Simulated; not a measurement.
## TaGe2P4 monolayer in a perpendicular field

Wanted: the out-of-plane response of the TaGe2P4 monolayer. A positive field points along +c.

Main program and level: unnamed code; plane-wave DFT, PBE-D3(BJ), built-in PAW.

## Step 1: The structure

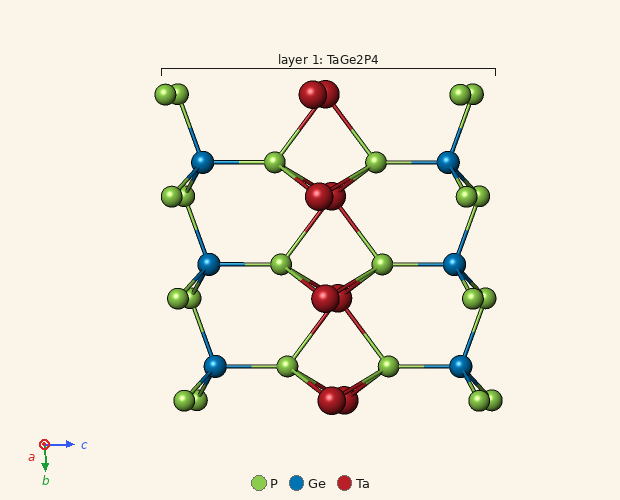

The cell as given, from the side, with the c axis across the page (phosphorus green, germanium blue, tantalum red). 1×3×1 cells are drawn. Bonds to atoms that aren't drawn are left out. Some periodic images of atoms are drawn too.

The cell holds 7 atoms: 4 P, 2 Ge and 1 Ta. Its edges and angles: a = 3.580 Å, b = 3.580 Å, c = 48.995 Å, α = 90.0°, β = 90.0°, γ = 120.0°. Vacuum lies along c.

## Step 2: Relaxing the slab

The starting cell is a guess, so the in-plane lattice and the atoms are relaxed first, with the slab cut off from its images along the normal.

File input.yaml:

```yaml
crystal:
  lattice:
    - [3.58, 0.0, 0.0]
    - [-1.79, 3.1003709455, 0.0]
    - [0.0, 0.0, 48.9953527234]
  atoms:
    - { symbol: P, position: [0.0, 0.0, 0.4082019802] }
    - { symbol: Ge, position: [0.3333333333, 0.6666666667, 0.4235824038] }
    - { symbol: P, position: [0.3333333333, 0.6666666667, 0.4684846217] }
    - { symbol: Ta, position: [0.0, 0.0, 0.5], spin: 1.0 }
    - { symbol: P, position: [0.3333333333, 0.6666666667, 0.5315153783] }
    - { symbol: Ge, position: [0.3333333333, 0.6666666667, 0.5764175962] }
    - { symbol: P, position: [0.0, 0.0, 0.5917980198] }
  periodic: [true, true, false]
magnetization:
  spin_polarized: true
kpoints:
  mp_grid: { grid: [12, 12, 1] }
hamiltonian:
  xc: pbe
  dispersion: d3bj
scf:
  occupations: { method: fermi_dirac, width: 0.05 }
  convergence: { dr2_threshold: 1.0e-09 }
relax:
  f_tol: 0.004
  max_steps: 90
  cell: {}
output:
  write_potential: true
  write_density: true
  volumetric_format: npy
```

Command:

```
> dft run input.yaml --threads 4 --pin off --max-ram 6144MiB --backend cpu --events-out ev --progress --plain --runs-dir out
```

Numbers of over 12 decimals in the logs are rounded to 6 here.

Output:

```text
Warning: relax.cell: scf.convergence.dr2_threshold = 1e-9 eV is looser than the 1.94000708289e-10 eV advised for a relaxation that steers and ends on the stress (1e-10 eV for each atom of the cell: 7, times the square of relax.cell.stress_2d_tol = 0.05 N/m over 19.0 Å (the atoms' height at the walk's start and 5 Å past either face), 2.632e-2 GPa, over a crystal's default 0.05). What an SCF threshold leaves in a stress goes as its square root, and in the free energy as the threshold itself, and one threshold admits the most on a small cell: [figures from the program's tests cut] Set scf.convergence.dr2_threshold to 1.94000708289e-10 eV or tighter. [rest of the remark cut]
Engine: dft, x86_64-unknown-linux-gnu
Pseudopotentials: kind: paw
Pseudopotential: P, paw, valence charge 5, recommended cutoff 420 eV (normal), P.paw
Pseudopotential: Ge, paw, valence charge 14, recommended cutoff 420 eV (normal), Ge.paw
Pseudopotential: Ta, paw, valence charge 13, recommended cutoff 420 eV (normal), Ta.paw
Functional definition: PBE
  parameter kappa = 0.804
  parameter beta = 0.066725
  exchange = pbe_x(kappa = kappa, mu = beta*pi^2/3)
  correlation = pbe_c(beta = beta)
Crystal: 7 atoms, lattice volume = 543.815 Å³
Basis set: ecut = 420 eV, 10465 PW (Γ), exchange–correlation on 48×48×720 points (8 copies of the dense FFT grid, shifted against one another)
Bands: 38, of which v1, the nominal top of the filled ones, is band 31 counted from 1 (30 counted from 0)
Symmetry: 12 space group operations
Space group: P-6m2 (ITA 187), of the structure as read, at distance tolerance 8.2e-5 Å
Magnetic group: BNS 187.209 (UNI 1439), of the structure as read, at distance tolerance 8.2e-5 Å
k-points: 19 of 144 (time reversal used)
Non-local potential: P, projectors of the file, l = 0: 2, l = 1: 2, l = 2: 2
Non-local potential: Ge, projectors of the file, l = 0: 2, l = 1: 2, l = 2: 3, l = 3: 1
Non-local potential: Ta, projectors of the file, l = 0: 3, l = 1: 2, l = 2: 2, l = 3: 1
PAW form: soft (Blöchl's): semilocal exchange-correlation on the pseudo side does not see the compensation charge
PAW one-centre angular grid: P, 110 points (default); XC on 64 Gauss nodes
PAW one-centre angular grid: Ge, 590 points (default); XC on 64 Gauss nodes
PAW one-centre angular grid: Ta, 590 points (default); XC on 64 Gauss nodes
Initial density: superposition of atomic densities (neutral atoms: chi_scale 0, normalization atom)
Starting moments: Σ|m| = 1 μB on 1 of 7 sites
Initial wavefunctions: pseudopotential atomic-orbital guess
Functional: x = pbe(κ = 0.804, μ = 0.219515), c = pbe(β = 0.066725)
SCF iter   1: F=—  HF=-21548.387193 eV  |F-HF|=—  |Δ(HF+E_count)|=         —  Δρ=1.29e-2 (↑1.29e-2 ↓1.22e-2)  dr2=4.73e0  dr2_m=3.60e-2  M=0.553 μB ∫|m|=0.683 μB  β_m=0.30  ethr=3.10e-3  ⟨swp⟩=15.6  Hψ=10303  notcnv=0
Mixer restart at iter 1: flushing history
preconditioner: auto → LDOS  [metal: Δε(μ)=0.009 eV  Ē_g=8.579 eV  σ=0.050 eV  W_gap=0.05  n_scr=28 (ndim 8)  ℏωp=9.1 eV  f_vac=0.730  D(μ)=1.74/eV (n_scr^D=10)]
spin=Collinear: LDOS preconditioning applied to the charge; magnetization (m = ρ↑ − ρ↓) channel mixes plain (no charge-response kernel on spin).
SCF iter   2: F=—  HF=-21547.480450 eV  |F-HF|=—  |Δ(HF+E_count)|=   9.07e-1  Δρ=8.54e-3 (↑8.54e-3 ↓7.92e-3)  dr2=1.54e0  dr2_m=2.06e-2  M=0.531 μB ∫|m|=0.648 μB  β_m=0.51  ethr=3.10e-3  ⟨swp⟩=3.2  Hψ=2493  notcnv=0  defer=70
SCF iter   3: F=—  HF=-21547.214034 eV  |F-HF|=—  |Δ(HF+E_count)|=   2.66e-1  Δρ=2.44e-3 (↑2.44e-3 ↓2.15e-3)  dr2=7.43e-2  dr2_m=4.80e-3  M=0.425 μB ∫|m|=0.521 μB  β_m=0.71  ethr=2.52e-3  ⟨swp⟩=3.6  Hψ=2849  notcnv=0  defer=70
SCF iter   4: F=—  HF=-21547.248344 eV  |F-HF|=—  |Δ(HF+E_count)|=         —  Δρ=1.29e-3 (↑1.29e-3 ↓1.08e-3)  dr2=1.25e-2  dr2_m=5.74e-3  M=0.220 μB ∫|m|=0.291 μB  β_m=0.71  ethr=1.22e-4  ⟨swp⟩=4.2  Hψ=3975  notcnv=0  defer=60
SCF iter   5: F=—  HF=-21547.248463 eV  |F-HF|=—  |Δ(HF+E_count)|=   1.19e-4  Δρ=6.72e-4 (↑6.18e-4 ↓6.72e-4)  dr2=9.52e-4  dr2_m=1.90e-3  M=0.166 μB ∫|m|=0.216 μB  β_m=0.79  ethr=2.05e-5  ⟨swp⟩=2.9  Hψ=3138  notcnv=0  defer=60
SCF iter   6: F=—  HF=-21547.250006 eV  |F-HF|=—  |Δ(HF+E_count)|=   1.54e-3  Δρ=4.19e-4 (↑4.14e-4 ↓4.19e-4)  dr2=5.70e-4  dr2_m=7.70e-4  M=0.122 μB ∫|m|=0.156 μB  β_m=0.80  ethr=1.56e-6  ⟨swp⟩=3.2  Hψ=3517  notcnv=0  defer=60
SCF iter   7: F=—  HF=-21547.251112 eV  |F-HF|=—  |Δ(HF+E_count)|=   1.11e-3  Δρ=1.75e-4 (↑1.75e-4 ↓1.51e-4)  dr2=2.79e-4  dr2_m=1.17e-4  M=0.057 μB ∫|m|=0.071 μB  β_m=0.77  ethr=9.34e-7  ⟨swp⟩=3.1  Hψ=3057  notcnv=0  defer=60
SCF iter   8: F=—  HF=-21547.251313 eV  |F-HF|=—  |Δ(HF+E_count)|=   2.02e-4  Δρ=8.27e-5 (↑8.27e-5 ↓7.86e-5)  dr2=1.97e-5  dr2_m=2.97e-5  M=0.031 μB ∫|m|=0.038 μB  β_m=0.81  ethr=4.57e-7  ⟨swp⟩=3.0  Hψ=3035  notcnv=0  defer=60
SCF iter   9: F=—  HF=-21547.251419 eV  |F-HF|=—  |Δ(HF+E_count)|=   1.05e-4  Δρ=2.36e-5 (↑2.36e-5 ↓2.34e-5)  dr2=4.21e-6  dr2_m=2.18e-6  M=0.009 μB ∫|m|=0.010 μB  β_m=0.79  ethr=3.22e-8  ⟨swp⟩=4.1  Hψ=3572  notcnv=0  defer=60
SCF iter  10: F=—  HF=-21547.251428 eV  |F-HF|=—  |Δ(HF+E_count)|=   9.81e-6  Δρ=8.26e-6 (↑8.26e-6 ↓7.14e-6)  dr2=8.49e-7  dr2_m=1.81e-7  M=0.002 μB ∫|m|=0.002 μB  β_m=0.82  ethr=6.90e-9  ⟨swp⟩=3.7  Hψ=3607  notcnv=0  defer=60
SCF iter  11: F=—  HF=-21547.251429 eV  |F-HF|=—  |Δ(HF+E_count)|=   9.75e-7  Δρ=2.80e-6 (↑2.80e-6 ↓1.99e-6)  dr2=4.69e-8  dr2_m=2.00e-8  M=0.000 μB ∫|m|=0.000 μB  β_m=0.86  ethr=1.39e-9  ⟨swp⟩=3.1  Hψ=3243  notcnv=0  defer=60
SCF iter  12: F=—  HF=-21547.251429 eV  |F-HF|=—  |Δ(HF+E_count)|=   1.15e-7  Δρ=5.85e-7 (↑5.53e-7 ↓5.85e-7)  dr2=4.34e-9  dr2_m=9.91e-10  M=0.000 μB ∫|m|=0.000 μB  β_m=0.83  ethr=7.69e-11  ⟨swp⟩=3.4  Hψ=3311  notcnv=0  defer=60
SCF iter  13: F=—  HF=-21547.251429 eV  |F-HF|=—  |Δ(HF+E_count)|=   1.00e-8  Δρ=2.21e-7 (↑2.21e-7 ↓1.98e-7)  dr2=6.49e-10  dr2_m=1.08e-10  M=-0.000 μB ∫|m|=0.000 μB  β_m=0.75  ethr=7.12e-12  ⟨swp⟩=3.3  Hψ=3327  notcnv=0  defer=60
SCF iter  14: F=-21547.251429 eV  HF=-21547.251429 eV  |F-HF|=9.60e-10  |Δ(HF+E_count)|=   5.52e-9  Δρ=5.02e-8 (↑3.68e-8 ↓5.02e-8)  dr2=6.37e-11  dr2_m=5.26e-12  M=0.000 μB ∫|m|=0.000 μB  ethr=1.06e-12  ⟨swp⟩=8.0  Hψ=10900  notcnv=0
[...]
relax step   6: F+E_penalty+E_count = -21548.67115096 eV  Δ(F+E_penalty+E_count) = -1.130e-4 eV  max|allowed force component| = 7.546e-3 eV/Å  Δτ_max = 0.0025 Å  P = -0.005 N/m  Ω = 541.084 Å³  energy of the carried Pulay correction = +1.377e-4 eV  fix = [c, alpha, beta]  reactions: c +0.000 N/m  (7 SCF iters, accepted)
[...]
relax step   7: F+E_penalty+E_count = -21548.67115429 eV  Δ(F+E_penalty+E_count) = -3.338e-6 eV  max|allowed force component| = 4.669e-4 eV/Å  Δτ_max = 0.0006 Å  P = +0.001 N/m  Ω = 541.090 Å³  energy of the carried Pulay correction = +1.373e-4 eV  fix = [c, alpha, beta]  reactions: c +0.000 N/m  (6 SCF iters, accepted)
Initial wavefunctions: pseudopotential atomic-orbital guess (no wavefunctions were taken with the density)
iter 1 solved again at ethr=1.91e-7 eV; its pass at ethr=3.10e-3 eV (dr2=1.17e-4 eV) is discarded
SCF iter   1: F=—  HF=-21548.671001 eV  |F-HF|=—  |Δ(HF+E_count)|=         —  Δρ=1.28e-6 (↑1.27e-6 ↓1.28e-6)  dr2=6.27e-9  dr2_m=4.05e-12  M=-0.000 μB ∫|m|=0.000 μB  β_m=0.65  ethr=1.91e-7  ⟨swp⟩=6.2  Hψ=17032  notcnv=0
eigensolver tolerance schedule: the retry pair's looser diagonalisation over-reported the residual by 18628.75 of it (diagonalisation noise at an unbounded share of the residual, at the tolerance the schedule requests for it); recorded, not acted on — ethr = c·dr2/N_el stays at c = 1.0e-1
preconditioner: auto → LDOS  [metal: Δε(μ)=0.095 eV  Ē_g=8.062 eV  σ=0.050 eV  W_gap=0.43  n_scr=26 (ndim 8)  ℏωp=9.2 eV  f_vac=0.723  D(μ)=2.24/eV (n_scr^D=12)]
spin=Collinear: LDOS preconditioning applied to the charge; magnetization (m = ρ↑ − ρ↓) channel mixes plain (no charge-response kernel on spin).
SCF iter   2: F=—  HF=-21548.671031 eV  |F-HF|=—  |Δ(HF+E_count)|=   2.95e-5  Δρ=4.88e-7 (↑4.87e-7 ↓4.88e-7)  dr2=2.35e-9  dr2_m=1.95e-12  M=-0.000 μB ∫|m|=0.000 μB  β_m=0.58  ethr=1.03e-11  ⟨swp⟩=6.0  Hψ=6181  notcnv=0
SCF iter   3: F=—  HF=-21548.671031 eV  |F-HF|=—  |Δ(HF+E_count)|=   1.80e-9  Δρ=2.22e-7 (↑2.22e-7 ↓2.22e-7)  dr2=4.54e-10  dr2_m=1.23e-12  M=-0.000 μB ∫|m|=0.000 μB  β_m=0.59  ethr=3.85e-12  ⟨swp⟩=2.7  Hψ=2578  notcnv=0
SCF iter   4: F=-21548.671031 eV  HF=-21548.671031 eV  |F-HF|=1.19e-9  |Δ(HF+E_count)|=  4.37e-10  Δρ=6.03e-8 (↑6.03e-8 ↓5.93e-8)  dr2=4.58e-11  dr2_m=3.86e-13  M=-0.000 μB ∫|m|=0.000 μB  ethr=1.00e-12  ⟨swp⟩=12.9  Hψ=12203  notcnv=0
the starting moments were not kept: the SCF closed with an absolute magnetisation of 4.5e-6 μB, where they sum to 1 μB in size (1 site). That is at most 0.1 of that sum. Measured as dr2_m measures the in/out step, that magnetisation stands 2.1e-12 eV from none, at or under the dr2_threshold of 1.0e-9 eV: it is no larger than a step whose dr2_m would equal this threshold.
SCF 8 converged in 4 iterations: F = -21548.671031 eV  dr2 = 4.58e-11
relax step   8: F+E_penalty+E_count = -21548.67103065 eV  Δ(F+E_penalty+E_count) = +1.236e-4 eV  max|allowed force component| = 4.852e-4 eV/Å  Δτ_max = 0.0000 Å  P = -0.003 N/m  Ω = 541.090 Å³  fix = [c, alpha, beta]  reactions: c +0.000 N/m  stress off target by 2.72e-3 N/m on what of the cell is left free  SCF on the basis re-selected at this cell (its energy is not comparable with the rows above)  (4 SCF iters)
basis re-selected at this cell: Δ(F+E_penalty+E_count) = +1.236e-4 eV, ΔP = -0.003 N/m vs the last step (what re-selecting the basis moved, of the pressure what is left beyond the Pulay correction that the steps carried, after the strain that the cell walked since its last selection, with what the two solves' SCF thresholds leave and, on support functions, any second-order correction that the steps lacked; it is no m [...]
WARN: The output density's exchange-correlation potential varies sharply where the density is thin. Do not read a vacuum level from v_tot or v_xc, or from such a field of the output density. On a cell that repeats whose density bears no net charge and no dipole along the vacuum's axis use v_es (v_loc + v_h of the components); under efield.dipole_correction with no amplitude use v_es + v_field, which holds any externa [...]
SCF converged after 4 iterations
Magnetization: -0.0000 μB (30.5000 up, 30.5000 down)
Absolute magnetization: 0.0000 μB (∫|ρ↑−ρ↓|, with the PAW one-centre terms)
Spin contamination: 0.0000 ħ² per cell (⟨S²⟩ above its minimum at these occupations)
Per-site moments (μB) at R_I (Å): [(-3.2500170211334814e-8, 0.959423), (-4.9767245692381196e-8, 0.959423), (1.003907918053015e-7, 0.960367), (-1.798473812176377e-6, 1.035482), (1.0039079184483808e-7, 0.960367), (-4.976724581901929e-8, 0.959423), (-3.25001706508634e-8, 0.959423)]
Free energy (F): -21548.671031 eV
Harris-Foulkes:  -21548.671031 eV  (|F-HF|=1.19e-9)
Internal energy: -21548.652518 eV  (E = F + TS)
E sigma→0 (E₀):  -21548.661774 eV
Entropy (-TS):   -0.018513 eV (-2.645 meV/atom)
Fermi energy:    -5.381820 eV
--- Per-component energies (eV) ---
  E_band       = -1328.143383
  E_kinetic    = 870.403978
  E_local      = -263634.587183  (includes V_loc(G=0)·N_el)
  E_nonlocal   = 989.677554
  E_hartree    = 130897.332307
  E_xc         = -615.575229
  E_vxc        = -576.292172  (∫ρ·V_xc dr)
  E_paw        = -14715.665191  (= ΣΔE_a)
  E_vpaw       = -772.009514  (= ΣTr[D̂ρ^β])
  E_aug_tail   = 0.000814  (compensation charges beyond the density's cutoff)
  E_ewald      = 124662.085016
  E_disp       = -2.324583  (pairwise vdW)
  E_smearing   = -0.018513  (= −TS)
  E_closure    = -0.000000  (closes the sum)
  Σ components = -21548.671031   (vs F -21548.671031, Δ=0.00e0)
--- Forces (eV/Å), atoms counted from 1 ---
  atom   1  P      0.00000000    -0.00000000    -0.00024211
  atom   2  Ge     0.00000000     0.00000000     0.00048520
  atom   3  P      0.00000000    -0.00000000    -0.00046790
  atom   4  Ta     0.00000000    -0.00000000     0.00000000
  atom   5  P      0.00000000    -0.00000000     0.00046790
  atom   6  Ge     0.00000000     0.00000000    -0.00048520
  atom   7  P      0.00000000    -0.00000000     0.00024211
  max |Σ_I F_I| component: 4.63e-16 eV/Å
--- 2D stress c σ (N/m, compression-positive) ---
       -0.002717       0.000000       0.000000
        0.000000      -0.002717       0.000000
        0.000000       0.000000       0.000000
  P = ½ c Tr σ = -0.0027 N/m
--- Band table (eV; the first three rows and the last of 38) ---
  k-point 0 ↑: bands = [... 27 lower, -5.9821, -5.7739, -5.7739, -4.9367, -2.9121, -2.7559, -2.2985, -2.2985, ... 3 higher]
  k-point 1 ↑: bands = [... 27 lower, -6.1672, -5.9304, -5.9259, -4.8978, -2.6200, -2.5658, -2.1696, -2.0851, ... 3 higher]
  k-point 2 ↑: bands = [... 27 lower, -6.5600, -6.2874, -6.1114, -5.0461, -3.0032, -2.9284, -2.1803, -2.0197, ... 3 higher]
  k-point 18 ↓: bands = [... 27 lower, -7.8106, -6.9248, -6.1872, -4.5540, -3.8008, -3.7427, -3.0430, -2.4659, ... 3 higher]
  the weakly bound empty levels are not read free of the cell's end (no_gap_told)
--- Relaxed structure (7 steps of the walk, 7 accepted, 1 SCFs on fresh bases) ---
  F+E_penalty+E_count = -21548.67103065 eV   max|allowed force component| = 4.852e-4 eV/Å   (the final SCF, on the basis selected at the relaxed cell)
  cell:  # Å, volume = 541.0903 Å³
    - [3.571019, 0, 0.0]
    - [-1.785509, 3.092593, 0.0]
    - [0.0, 0.0, 48.9953527234]
  atoms:
    - { symbol: P, position: [1.0573552618554987e-17, -5.135725556199064e-17, 0.401282] }
    - { symbol: Ge, position: [0.333333, 0.666667, 0.423254] }
    - { symbol: P, position: [0.333333, 0.666667, 0.470772] }
    - { symbol: Ta, position: [1.0573552618554987e-17, -5.135725556199064e-17, 0.5] }
    - { symbol: P, position: [0.333333, 0.666667, 0.529228] }
    - { symbol: Ge, position: [0.333333, 0.666667, 0.576746] }
    - { symbol: P, position: [1.0573552618554987e-17, -5.135725556199064e-17, 0.598718] }
```

The job ended after 3.1 min (4 threads of Intel Xeon Platinum 8488C (Sapphire Rapids), shared host; peak memory 1.3 GiB; 12 min of CPU time).

Step by step:

```csv
step,energy less that of the first step (eV),largest force component (eV/Å),volume (Å³)
1,0.0000,3.1414,543.82
2,-1.2751,0.8236,535.25
3,-1.4113,0.1778,535.43
4,-1.4163,0.0249,536.15
5,-1.4196,0.0297,540.84
6,-1.4197,0.0075,541.08
7,-1.4197,0.0005,541.09
8*,-1.4196,0.0005,541.09
```

Relaxation steps marked * repeat the geometry before them on a plane-wave basis chosen anew for their cell, so energy and pressure can jump there.

The run keeps the 12 symmetry operations that it works with, so distortions that break them were not tested.

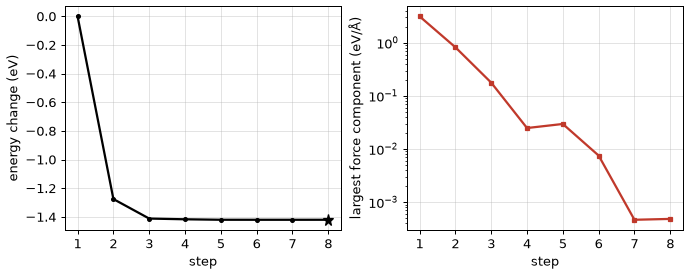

Energy and largest force along the relaxation. Stars mark steps on a basis chosen anew.

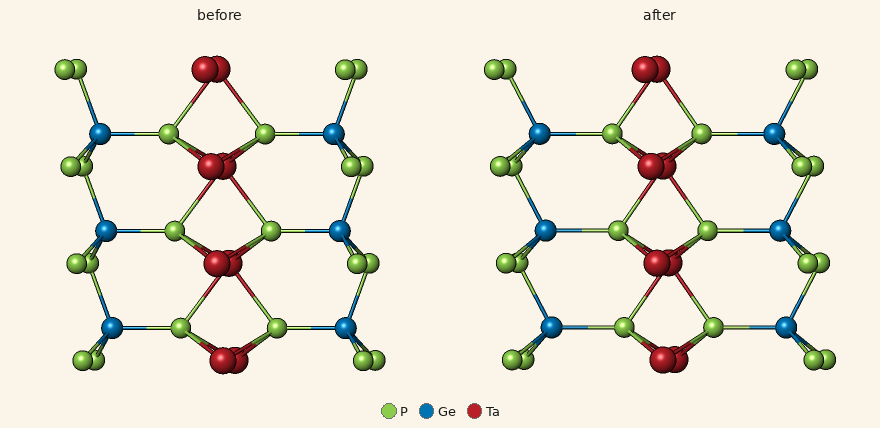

Before and after, at one scale. Bonds to atoms that aren't drawn are left out.

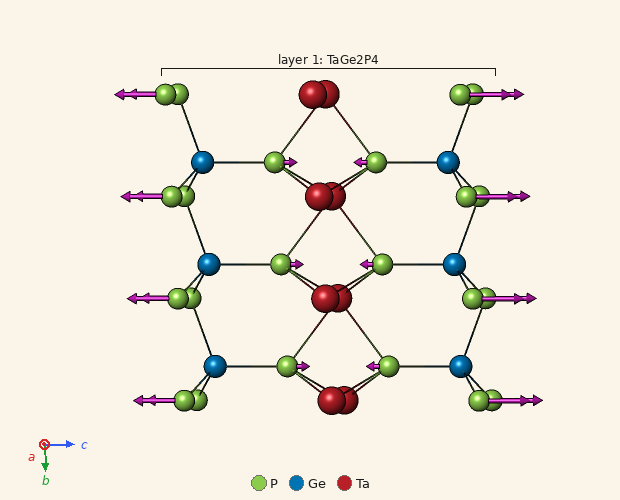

Displacements in the relaxation, exaggerated, measured against the changing cell; the longest in the cell stands for 0.34 Å. Bonds to atoms that aren't drawn are left out. 1×3×1 cells are drawn. Some periodic images of atoms are drawn too.

```csv
cell as run,before,after,change
a (Å),3.580,3.571,-0.3 %
b (Å),3.580,3.571,-0.3 %
```

The atoms that moved most (Å, along periodic axes as changes of fractional coordinates times the final cell, across vacuum about the mean position):

```csv
atom,dx,dy,dz,length
P1,0.000,0.000,-0.339,0.339
P7,0.000,0.000,0.339,0.339
P5,0.000,0.000,-0.112,0.112
P3,0.000,0.000,0.112,0.112
Ge2,0.000,0.000,-0.016,0.016
Ge6,0.000,0.000,0.016,0.016
```

This step gave:

| Item | Value |
| --- | --- |
| energy at zero smearing | -21548.6618 eV |

The lattice constant a goes from 3.580 to 3.571 Å.

(Continued in part 2 of 2.)

[Logs are printed without paths, hosts, clocks, repeated set-up lines and the standing remarks that a program may print on its own settings, such as how far it seeks lower states.]

[Hosts, paths, dates, database ids (printed as entryN), source tags and the programs' standing remarks are cut or masked in the printed files.]

[Maps of the electrostatic potential energy from the program leave out the sawtooth potential of an applied field or a dipole correction, so their vacuum need not be flat; planar profiles and work functions include it.]
